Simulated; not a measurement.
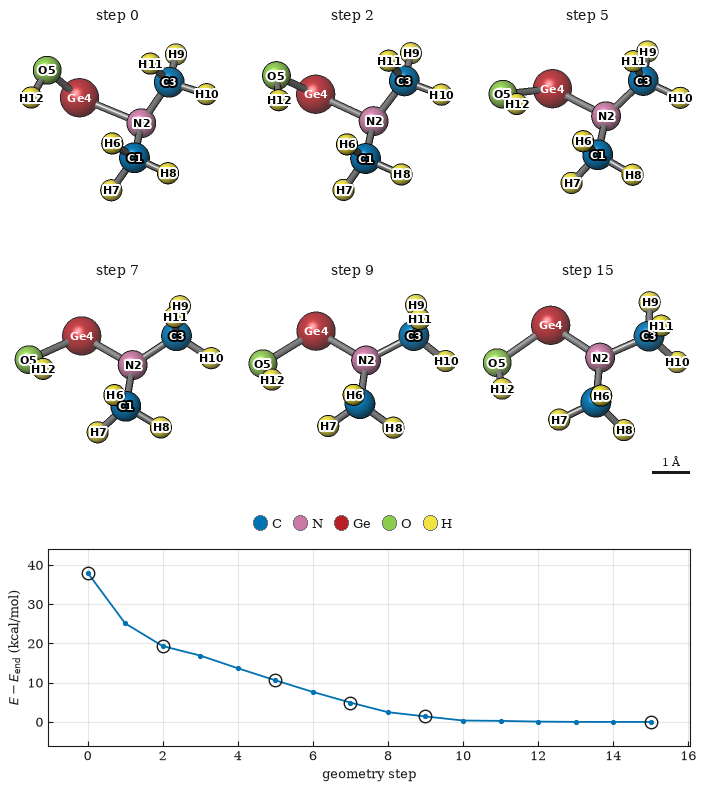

Frames of a relaxation of C2H7GeNO (coarse preliminary run), marked on the history of the run. A ball-and-stick model, seen at a tilt.

The start comes from a force field.

The calculation used RKS PBE-D4/def2-SVP. Settings: force threshold 0.03 eV/Å; at most 200 steps.

### Describe the path.

The largest move after the best rigid fit is that of O5, 1.36 Å. Largest moves by element: O 1.36 Å, H 1.14 Å, N 0.85 Å, Ge 0.76 Å, C 0.45 Å. Among the contacts that change: Ge4–O5 1.722 → 1.816 Å, C1–H8 1.065 → 1.117 Å, C1–H7 1.155 → 1.111 Å, C3–H9 1.073 → 1.111 Å. Among the angles between lasting bonds that change: C1–N2–Ge4 110.6° → 128.0°, C3–N2–Ge4 106.9° → 117.9°, N2–Ge4–O5 112.1° → 101.3°. Among other motions, groups turn about Ge4–O5 by about 85°. The energy falls by 38.1 kcal/mol in 15 geometry steps. The largest force component goes from 2.8 to 0.028 eV/Å. From step 0 to 2: H12 moves most (0.37 Å), energy −18.7 kcal/mol. From step 2 to 5: O5 moves most (0.58 Å), energy −8.72 kcal/mol. From step 5 to 7: O5 moves most (0.36 Å), energy −5.68 kcal/mol. From step 7 to 9: H12 moves most (0.39 Å), energy −3.54 kcal/mol. From step 9 to 15: H12 moves most (0.47 Å), energy −1.40 kcal/mol.

A run of the calculation behind this (12 atoms in its input) took 22 s of wall time on 4 threads of Arm Neoverse V2. The command was `dft run in.yaml --threads 4 --pin off --events-out ev --progress --plain --max-ram 10444MiB`. The host was shared with other jobs. The program was a development build.
